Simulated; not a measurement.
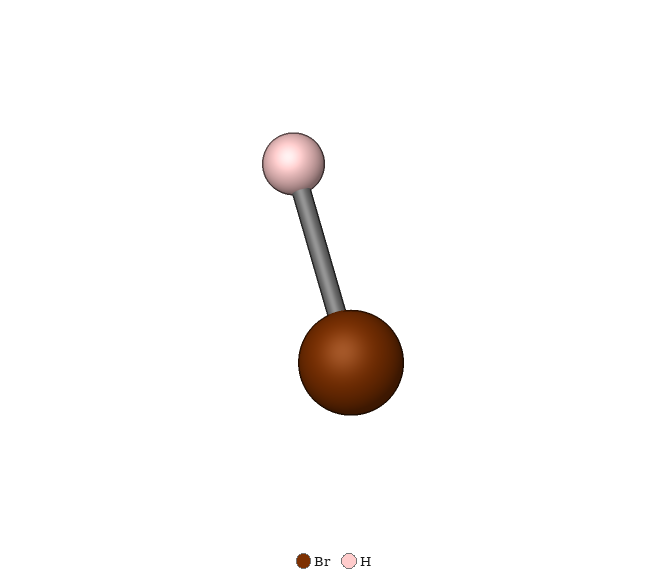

Sticks follow a distance rule. Harmonic vibrations computed with RKS PBE0-D4/def2-TZVP at a stationary point of the same level.

> Is this a minimum or a saddle point?

A minimum: no imaginary frequency, and the lowest mode lies at 2668 cm⁻¹.

> How many vibrational modes are there, and where do they lie?

1 modes: 2668 cm⁻¹.

Timing: the PBE0-D4/def2-TZVP vibrational analysis behind this (2 atoms in its input) needed 3.2 s on 2 threads of Intel Xeon 6975P-C. The host was shared, and the program was a development build.
